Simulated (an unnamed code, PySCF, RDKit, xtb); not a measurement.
# SnNO2F: a search for the lowest isomer, part 2 of 2

Task: start from the formula SnNO2F, draw up candidate structures, narrow them down in stages, and characterise the one that lies lowest at 298.15 K.

xtb, the unnamed code and PySCF; isolated molecules. The steps go on from the part before.

## (11) c429a at CCSD(T)/def2-SVP

File input.yaml:

```yaml
crystal:
  periodic: [false, false, false]
  atoms:
    - {symbol: F, position_ang: [0.188230, -5.088505, 1.027312]}
    - {symbol: "N", position_ang: [-0.996978, -2.172781, 1.292117]}
    - {symbol: O, position_ang: [-0.662598, -1.093320, 1.664572]}
    - {symbol: O, position_ang: [-1.759585, -2.916794, 2.036254]}
    - {symbol: Sn, position_ang: [-1.412087, -4.257052, 0.265437]}
basis:
  gaussian:
    orbitals: def2-SVP
correlation:
  method: ccsd_t
  frozen_orbitals: {Sn: 4, O: 1, F: 1, "N": 1}
```

Started as:

```sh
dft run input.yaml --threads 1 --pin off --max-ram 2610MiB --events-out events.jsonl --progress --plain --runs-dir runs
```

Log (excerpt; [...] marks lines left out):

```text
Warning: RAYON_NUM_THREADS=1 ignored (pool sized by the plan → 1); use --threads N
Functional definition: HF
  name "HF"
[...]
870 factors; integrals over basis functions are off by at most 8.5e-4 eV
[...]
mean field -14058.60196897 eV, -516.6440930970 hartree, gradient 4.4e-6 eV, S^2 0.000000; 0 other end points of the search recorded, 0 dependent functions left out; unrestricted orbitals would lower it
8 core orbitals not correlated: weight in the atoms' cores, before any rotation towards them, 1.000 or more for the frozen orbitals, at most 0.000 for the correlated occupied ones
reference -14058.60196897 eV, -516.6440930970 hartree; 19, 19 occupied and 55, 55 virtual orbitals, 870 factors
second order -22.35831710 eV of doubles, -0.00000000 eV of singles
cycle   1  -21.46541929 eV  change    8.9e-1 eV  update   1.7e-1
[...]
cycle  12  -22.47983271 eV  change   -8.8e-6 eV  update   1.8e-5
perturbative correction -0.81043221 eV, -0.0297828343 hartree
Total energy: -14081.89223389 eV, -517.4999945460 hartree
```

Wall time 7.2 s (1 thread of Intel Xeon 6975P-C (Granite Rapids), shared host).

For c429a, c655a the log finds that unrestricted Hartree-Fock orbitals lie lower, a sign to watch the closed-shell reference there.

## (12) The ranking

Energies in kcal/mol from c276; G adds the thermal terms to the CCSD(T)/def2-SVP + MP2/def2-TZVPP - MP2/def2-SVP energy. The columns left of the relaxed level are at the tight-binding geometries.

```
label                SMILES     spin  GFN2-xTB  HF/STO-3G  r2SCAN-D4/def2-SVP  B3LYP-D3(BJ)/def2-SVP  HF/def2-SVP  MP2/def2-SVP  CCSD(T)/def2-SVP + MP2/def2-TZVPP - MP2/def2-SVP    G  share at equilibrium     T1
 c276  [F][Sn]1[O][N][O]1 ‡  singlet       0.0        0.0                 0.0                    0.0          0.0           0.0                                               0.0  0.0               100.0 %  0.021
c655a         O=N[O][Sn][F]  singlet      17.2       13.5                16.0                   12.7         11.7          12.1                                               9.6  7.5               < 0.1 %  0.020
c429a  [O][N]1[O][Sn]1[F] ‡  singlet      16.8       29.8                 9.9                   11.5         17.3          11.0                                              10.6  9.9               < 0.1 %  0.021
```

‡ marks the bonded skeleton alone, with all bonds drawn single: no Lewis structure was assigned that passes a check against the bond lengths.

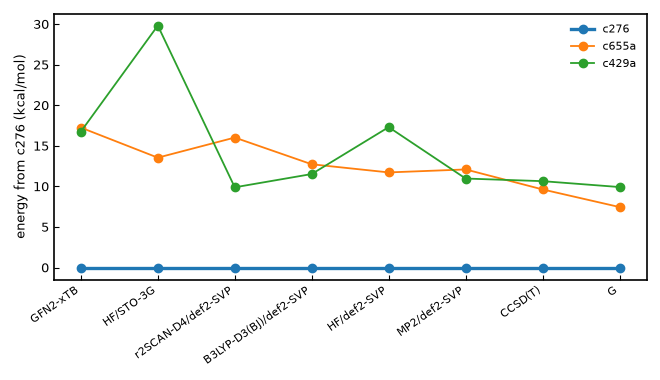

The finalists at each level, measured from c276.

Lowest found: c276, `[F][Sn]1[O][N][O]1` ‡, a singlet of point group Cs. Bond lengths: N2–O3 1.252 Å, N2–O4 1.252 Å, F1–Sn5 1.956 Å, O3–Sn5 2.331 Å, O4–Sn5 2.331 Å. Angles: N2–O3–Sn5 96.6°, O3–N2–O4 113.3°, N2–O4–Sn5 96.6°, F1–Sn5–O3 92.5°, F1–Sn5–O4 92.5°, O3–Sn5–O4 53.3°.

```xyz
5

F    -1.9061    1.3089    0.2572
N     1.3474    0.1224   -0.1727
O     0.7560   -0.1621    0.8941
O     0.5912    0.1339   -1.1710
Sn   -1.3405   -0.5381   -0.0528
```

‡ marks the bonded skeleton alone, with all bonds drawn single: no Lewis structure was assigned that passes a check against the bond lengths.

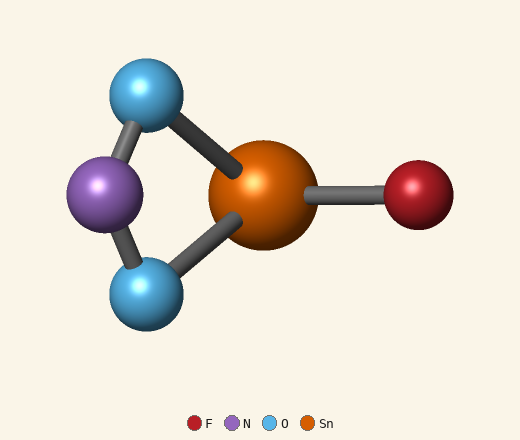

The lowest structure found, seen from a chosen angle (fluorine red, nitrogen purple, oxygen blue, tin orange).

## (13) Density, orbitals and dipole (PBE0/def2-TZVPD)

File input.yaml:

```yaml
crystal:
  periodic: [false, false, false]
  atoms:
    - {symbol: F, position_ang: [-1.906108, 1.308853, 0.257156]}
    - {symbol: "N", position_ang: [1.347429, 0.122388, -0.172670]}
    - {symbol: O, position_ang: [0.756032, -0.162146, 0.894087]}
    - {symbol: O, position_ang: [0.591163, 0.133908, -1.170984]}
    - {symbol: Sn, position_ang: [-1.340465, -0.538143, -0.052818]}
basis:
  gaussian:
    orbitals: def2-TZVPD
total_charge: 0
hamiltonian:
  xc: {name: PBE0}
output: {forces: true, orbitals: {seedname: orbitals}}
```

Started as:

```sh
dft run input.yaml --threads 1 --pin off --max-ram 2610MiB --events-out events.jsonl --progress --plain --runs-dir runs
```

Log (excerpt; [...] marks lines left out):

```text
Warning: RAYON_NUM_THREADS=1 ignored (pool sized by the plan → 1); use --threads N
Functional definition: PBE0
  name "PBE0"
[...]
1232 factors; their error is unknown
[...]
mean field -14127.32505025 eV, -519.1696197518 hartree, gradient 5.5e-5 eV, S^2 0.000000; 0 other end points of the search recorded, 0 dependent functions left out
[...]
reference -14127.32509406 eV, -519.1696213618 hartree; 27, 27 occupied and 186, 186 virtual orbitals, 1232 factors
Total energy: -14127.32509406 eV, -519.1696213618 hartree
Atom 0 at    -1.906108     1.308853     0.257156 Å, force     0.153963    -0.473844    -0.080238 eV/Å
Atom 1 at     1.347429     0.122388    -0.172670 Å, force    -0.552174    -0.124258     0.026153 eV/Å
Atom 2 at     0.756032    -0.162146     0.894087 Å, force    -0.088895     0.053197    -0.485145 eV/Å
Atom 3 at     0.591163     0.133908    -1.170984 Å, force    -0.011042    -0.086335     0.488447 eV/Å
Atom 4 at    -1.340465    -0.538143    -0.052818 Å, force     0.498148     0.631240     0.050783 eV/Å
Dipole moment:    -0.414154    -0.694501    -0.066518 e Å
```

Run time: 6.9 s. Hardware: 1 thread of Intel Xeon 6975P-C (Granite Rapids), shared host; peak memory 0.52 GiB.

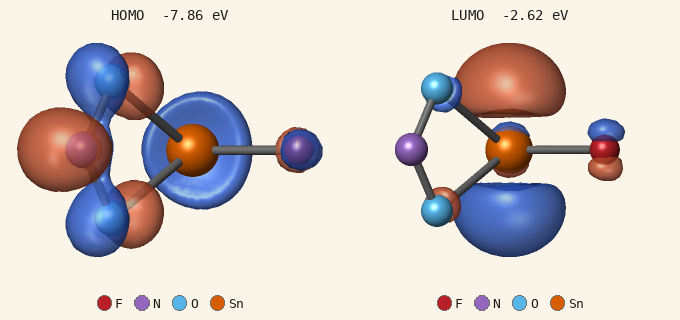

Frontier orbitals of this run, surfaces at ±0.2 Å^-3/2.

## (14) Frequencies after a tight-binding relaxation (GFN2-xTB)

File start.xyz:

```xyz
5
c276
F     -1.906108     1.308853     0.257156
N      1.347429     0.122388    -0.172670
O      0.756032    -0.162146     0.894087
O      0.591163     0.133908    -1.170984
Sn    -1.340465    -0.538143    -0.052818
```

Started as:

```sh
xtb start.xyz --gfn 2 --ohess tight
```

Log (excerpt; [...] marks lines left out):

```text
* xtb version 6.7.1
[...]
          :  # basis functions                  26          :
[...]
          :  # electrons                        28          :
[...]
          :  Hamiltonian                  GFN2-xTB          :
[...]
          :  net charge                          0          :
          :  unpaired electrons                  0          :
[...]
   *** convergence criteria satisfied after 17 iterations ***
[...]
   *** GEOMETRY OPTIMIZATION CONVERGED AFTER 9 ITERATIONS ***
[...]
   *** convergence criteria satisfied after 3 iterations ***
[...]
         ::                     SUMMARY                     ::
         :::::::::::::::::::::::::::::::::::::::::::::::::::::
         :: total energy             -17.903508157621 Eh    ::
         :: gradient norm              0.000011678250 Eh/a0 ::
         :: HOMO-LUMO gap              2.276958510094 eV    ::
         ::.................................................::
         :: SCC energy               -17.929815052754 Eh    ::
         :: -> isotropic ES            0.017803184860 Eh    ::
         :: -> anisotropic ES          0.006666613421 Eh    ::
         :: -> anisotropic XC          0.005085525797 Eh    ::
         :: -> dispersion             -0.003121172015 Eh    ::
         :: repulsion energy           0.026306895133 Eh    ::
         :: add. restraining           0.000000000000 Eh    ::
         :: total charge              -0.000000000000 e     ::
         :::::::::::::::::::::::::::::::::::::::::::::::::::::
[...]
        14        2.0000           -0.4101628             -11.1611 (HOMO)
        15                         -0.3264861              -8.8841 (LUMO)
[...]
     #   Z          covCN         q      C6AA      α(0)
     1   9 F        0.697    -0.327    12.642     4.198
     2   7 N        2.002     0.269    17.450     6.196
     3   8 O        1.449    -0.294    19.101     5.890
     4   8 O        1.449    -0.294    19.101     5.890
     5  50 Sn       1.899     0.647   425.122    44.273
[...]
          | TOTAL ENERGY              -17.903508157621 Eh   |
          | TOTAL ENTHALPY            -17.885320318547 Eh   |
          | TOTAL FREE ENERGY         -17.924518835574 Eh   |
          | GRADIENT NORM               0.000011653374 Eh/α |
[...]
```

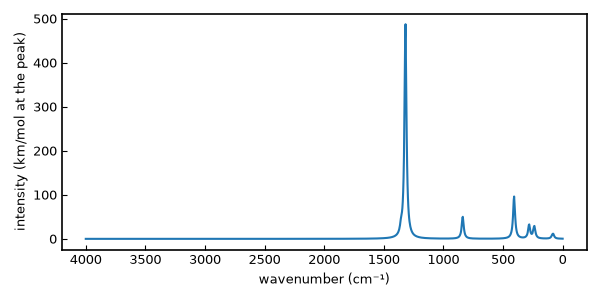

Harmonic infrared spectrum, unscaled, lines broadened by 10 cm⁻¹.

## (15) Electronic excitations (TD-CAM-B3LYP/def2-SVPD)

An in-house driver calls PySCF's response routines at TD-CAM-B3LYP/def2-SVPD; it has no typed input.

Log:

```text
coarse grid: 28808 points
cycle   1  E = -516.2437735740  dE = -2.007e+01  |g| = 3.021e+00  |ddm| = 1.137e+01
cycle   2  E = -490.6681976373  dE =  2.558e+01  |g| = 7.580e+00  |ddm| = 1.995e+01
cycle   3  E = -518.1631182281  dE = -2.749e+01  |g| = 2.132e+00  |ddm| = 1.806e+01
cycle   4  E = -518.9330946530  dE = -7.700e-01  |g| = 7.016e-01  |ddm| = 1.902e+00
cycle   5  E = -518.9938945730  dE = -6.080e-02  |g| = 3.210e-01  |ddm| = 5.779e-01
cycle   6  E = -519.0111842593  dE = -1.729e-02  |g| = 6.597e-02  |ddm| = 2.345e-01
cycle   7  E = -519.0121269168  dE = -9.427e-04  |g| = 4.460e-02  |ddm| = 8.681e-02
cycle   8  E = -519.0124833540  dE = -3.564e-04  |g| = 7.522e-03  |ddm| = 4.203e-02
cycle   9  E = -519.0124941545  dE = -1.080e-05  |g| = 1.567e-03  |ddm| = 8.779e-03
cycle  10  E = -519.0124946025  dE = -4.479e-07  |g| = 9.944e-04  |ddm| = 2.330e-03
final grid: 59056 points
cycle  11  E = -519.0126165765  dE =  4.518e-07  |g| = 2.013e-03  |ddm| = 2.452e-03
cycle  12  E = -519.0126140481  dE =  2.528e-06  |g| = 4.218e-03  |ddm| = 3.917e-03
cycle  13  E = -519.0126173293  dE = -3.281e-06  |g| = 9.100e-05  |ddm| = 2.644e-03
cycle  14  E = -519.0126173312  dE = -1.816e-09  |g| = 2.452e-05  |ddm| = 8.737e-05
cycle  15  E = -519.0126173314  dE = -2.648e-10  |g| = 1.591e-05  |ddm| = 4.143e-05
converged SCF energy = -519.0126173314

Static polarisability (au): isotropic 52.210, principal 45.105 48.207 63.320

Singlet excitations
state   eV       nm        f      main configurations
  1   3.6539    339.3   0.00736   H->L+1 0.84, H->L+2 0.09
  2   4.3780    283.2   0.03309   H->L 0.97
  3   4.8666    254.8   0.00018   H-1->L+1 0.85, H-1->L+2 0.11
  4   6.0377    205.4   0.04863   H->L+2 0.46, H-1->L 0.40
  5   6.2800    197.4   0.09233   H-1->L 0.49, H->L+2 0.22, H->L+3 0.11
  6   6.3727    194.6   0.00305   H-2->L 0.87
  7   6.4033    193.6   0.02299   H-2->L+1 0.78, H-3->L 0.11
  8   6.7515    183.6   0.10331   H-3->L 0.85, H-2->L+1 0.09

Triplet excitations (Tamm-Dancoff, eV): 2.6232 3.5071 4.2229
```

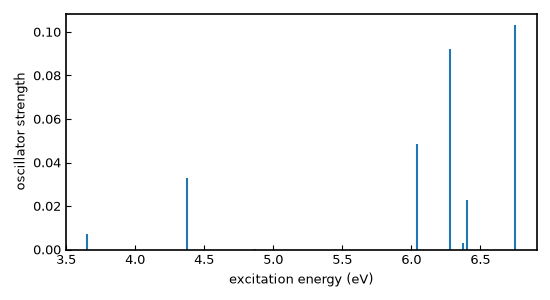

Vertical excitations as sticks.

The roots found:

```
excited state  energy (eV)  strength
            1        3.654    0.0074
            2        4.378    0.0331
            3        4.867    0.0002
            4        6.038    0.0486
            5        6.280    0.0923
            6        6.373    0.0031
            7        6.403    0.0230
            8        6.752    0.1033
```

## (16) The cation at the same geometry (PBE0/def2-TZVPD)

input.yaml, as its differences from that of step 13:

```diff
@@ -9,7 +9,5 @@
 basis:
-  gaussian:
-    orbitals: def2-TZVPD
-total_charge: 0
-hamiltonian:
-  xc: {name: PBE0}
-output: {forces: true, orbitals: {seedname: orbitals}}
+  gaussian: {orbitals: def2-TZVPD}
+hamiltonian: {xc: {name: PBE0}}
+total_charge: 1
+magnetization: {spin_polarized: true, initial_magnetization: 1}
```

Started as:

```sh
dft run input.yaml --threads 1 --pin off --max-ram 2610MiB --events-out events.jsonl --progress --plain --runs-dir runs
```

Log:

```text
Warning: RAYON_NUM_THREADS=1 ignored (pool sized by the plan → 1); use --threads N
[... 2 set-up lines as earlier in the session ...]
  parameter a = 0.25
  parameter kappa = 0.804
  parameter beta = 0.06672455060314922
  exchange = (1 - a)*pbe_x(kappa = kappa, mu = beta*pi^2/3) + a*exact_x
  correlation = pbe_c(beta = beta)
1232 factors; their error is unknown
mean field evaluation 1: about -14099.7368 eV, gradient 6.9e1 eV
mean field evaluation 2: about -13966.3665 eV, gradient 1.8e2 eV
mean field evaluation 4: about -14114.7736 eV, gradient 2.6e1 eV
mean field evaluation 8: about -14117.1737 eV, gradient 2.8e-1 eV
mean field evaluation 16: about -14117.2807 eV, gradient 3.4e-3 eV
mean field -14117.28074361 eV, -518.8004982913 hartree, gradient 7.4e-5 eV, S^2 0.761326; 2 other end points of the search recorded, 0 dependent functions left out
reference -14117.28078678 eV, -518.8004998775 hartree; 27, 26 occupied and 186, 187 virtual orbitals, 1232 factors
Total energy: -14117.28078678 eV, -518.8004998775 hartree
```

It took 12 s on 1 thread of Intel Xeon 6975P-C (Granite Rapids), shared host; peak memory 0.61 GiB.

Difference from the parent: 10.04 eV.

## (17) The anion at the same geometry (PBE0/def2-TZVPD)

File input.yaml:

```yaml
basis:
  gaussian:
    orbitals: def2-TZVPD
crystal:
  periodic: [false, false, false]
  atoms:
    - {symbol: F, position_ang: [-1.906108, 1.308853, 0.257156]}
    - {symbol: N, position_ang: [1.347429, 0.122388, -0.172670]}
    - {symbol: O, position_ang: [0.756032, -0.162146, 0.894087]}
    - {symbol: O, position_ang: [0.591163, 0.133908, -1.170984]}
    - {symbol: Sn, position_ang: [-1.340465, -0.538143, -0.052818]}
total_charge: -1
magnetization:
  spin_polarized: true
  initial_magnetization: 1
hamiltonian:
  xc: pbe0
scf:
  lower_state_search: "off"
```

Started as:

```sh
dft run input.yaml --threads 1 --pin off --max-ram 2610MiB --events-out events.jsonl --progress --plain --runs-dir runs
```

Log (excerpt; [...] marks lines left out):

```text
Warning: RAYON_NUM_THREADS=1 ignored (pool sized by the plan → 1); use --threads N
[... 2 set-up lines as earlier in the session ...]
[...]
1232 factors; their error is unknown
[...]
mean field -14128.17120080 eV, -519.2007152112 hartree, gradient 7.2e-6 eV, S^2 0.754527; 0 other end points of the search recorded, 0 dependent functions left out
reference -14128.17123526 eV, -519.2007164774 hartree; 28, 27 occupied and 185, 186 virtual orbitals, 1232 factors
Total energy: -14128.17123526 eV, -519.2007164774 hartree
Checks for a lower state left out: stability, starts, cluster_reference, orbital_swaps, neighbouring_geometries, increment
```

Run time: 7.2 s. Hardware: 1 thread of Intel Xeon 6975P-C (Granite Rapids), shared host; peak memory 0.56 GiB.

Parent less the species with the added electron: 0.85 eV.

## (18) The triplet at the same geometry (PBE0/def2-TZVPD)

File input.yaml:

```yaml
crystal:
  periodic: [false, false, false]
  atoms:
    - {symbol: F, position_ang: [-1.906108, 1.308853, 0.257156]}
    - {symbol: N, position_ang: [1.347429, 0.122388, -0.172670]}
    - {symbol: O, position_ang: [0.756032, -0.162146, 0.894087]}
    - {symbol: O, position_ang: [0.591163, 0.133908, -1.170984]}
    - {symbol: Sn, position_ang: [-1.340465, -0.538143, -0.052818]}
basis:
  gaussian: {orbitals: def2-TZVPD}
hamiltonian: {xc: {name: PBE0}}
magnetization: {spin_polarized: true, initial_magnetization: 2}
```

Started as:

```sh
dft run input.yaml --threads 1 --pin off --max-ram 2610MiB --events-out events.jsonl --progress --plain --runs-dir runs
```

Log (excerpt; [...] marks lines left out):

```text
Warning: RAYON_NUM_THREADS=1 ignored (pool sized by the plan → 1); use --threads N
[... 7 set-up lines as earlier in the session ...]
1232 factors; their error is unknown
mean field evaluation 1: about -14114.7079 eV, gradient 4.7e1 eV
mean field evaluation 2: about -13993.6893 eV, gradient 1.4e2 eV
mean field evaluation 4: about -14123.7492 eV, gradient 1.5e1 eV
mean field evaluation 8: about -14124.5668 eV, gradient 5.2e-1 eV
mean field evaluation 16: about -14124.6776 eV, gradient 6.5e-3 eV
mean field evaluation 32: about -14124.6092 eV, gradient 3.0e0 eV
mean field -14124.67755021 eV, -519.0723259200 hartree, gradient 1.1e-5 eV, S^2 2.011867; 4 other end points of the search recorded, 0 dependent functions left out
reference -14124.67759387 eV, -519.0723275242 hartree; 28, 26 occupied and 185, 187 virtual orbitals, 1232 factors
Total energy: -14124.67759387 eV, -519.0723275242 hartree
```

It took 15 s on 1 thread of Intel Xeon 6975P-C (Granite Rapids), shared host; peak memory 0.62 GiB.

It lies 2.65 eV above the singlet.

## (19) Stability of the closed-shell solution (PBE0/def2-SVP)

File input.py:

```python
from pyscf import gto, dft

mol = gto.Mole()
mol.atom = '''
F     -1.906108     1.308853     0.257156
N      1.347429     0.122388    -0.172670
O      0.756032    -0.162146     0.894087
O      0.591163     0.133908    -1.170984
Sn    -1.340465    -0.538143    -0.052818
'''
mol.charge = 0
mol.verbose = 3
mol.ecp = {'Sn': 'def2-svp'}
mol.max_memory = 1860
mol.basis = 'def2-svp'
mol.spin = 0
mol.build()

mf = dft.RKS(mol)
mf.xc = 'pbe0'
mf = mf.density_fit(auxbasis='def2-universal-jkfit')
mf.grids.level = 3
mf.max_cycle = 100
mf.kernel()
if not mf.converged:
    mf = mf.newton().run(mf.mo_coeff, mf.mo_occ)

etot = mf.e_tot
print('E(%s) = %.9f' % ('PBE0', etot))
mo_i, mo_e, stable_i, stable_e = mf.stability(internal=True, external=True, return_status=True)
print('stable: internal', stable_i, 'external', stable_e)
```

Started as:

```sh
OMP_NUM_THREADS=1 python input.py
```

Log:

```text
converged SCF energy = -518.782305204308
E(PBE0) = -518.782305204
<class 'pyscf.df.df_jk.DFRKS'> wavefunction is stable in the internal stability analysis
<class 'pyscf.df.df_jk.DFRKS'> wavefunction is stable in the real -> complex stability analysis
<class 'pyscf.df.df_jk.DFRKS'> wavefunction is stable in the RHF/RKS -> UHF/UKS stability analysis
stable: internal True external True
```

## (20) What came out

What follows sums up all 2 parts.

| quantity | value |
| --- | --- |
| lowest structure found | [F][Sn]1[O][N][O]1 ‡, singlet, Cs |
| next finalist | O=N[O][Sn][F], singlet, 7.5 kcal/mol higher in G |
| share at equilibrium, among the finalists | 100.0 % |
| funnel | 20 starts, 13 minima at GFN2-xTB, 8 screening runs, 4 relaxed, 3 ranked |
| harmonic wavenumbers, lowest and highest (B3LYP-D3(BJ)/def2-SVP) | 121 and 1373 cm⁻¹ |
| rotational constants, same geometry | 0.1771, 0.07388, 0.06656 cm⁻¹ |
| dipole moment (PBE0/def2-TZVPD) | 3.90 D |
| HOMO energy (PBE0/def2-TZVPD) | -7.86 eV |
| LUMO energy (PBE0/def2-TZVPD) | -2.62 eV |
| HOMO–LUMO gap (PBE0/def2-TZVPD) | 5.23 eV |
| lowest excitation (TD-CAM-B3LYP/def2-SVPD) | 3.65 eV (f = 0.007) |
| strongest of the states computed, same level | 6.75 eV (f = 0.103) |
| lowest triplet excitation, same level, Tamm-Dancoff | 2.62 eV |
| vertical ionisation energy | 10.04 eV |
| vertical electron affinity | 0.85 eV |
| vertical triplet less singlet | +2.65 eV |

**Reading.** The lowest structure found is `[F][Sn]1[O][N][O]1` ‡. Among the finalists first place is clear (7.5 kcal/mol); structures outside the list aren't covered. GFN2-xTB, HF/STO-3G, r2SCAN-D4/def2-SVP, B3LYP-D3(BJ)/def2-SVP, HF/def2-SVP and MP2/def2-SVP already put its bonding pattern lowest among the structures in one piece. A large T1 diagnostic among the finalists warns that one reference determinant may not suffice. It concerns: the winner; the finalist [O][N]1[O][Sn]1[F] ‡ (singlet). Spin-orbit coupling, which matters for elements this heavy, is left out. Lowest found is not proven lowest: the search is finite, and each finalist counts with one conformer.

‡ marks the bonded skeleton alone, with all bonds drawn single: no Lewis structure was assigned that passes a check against the bond lengths.
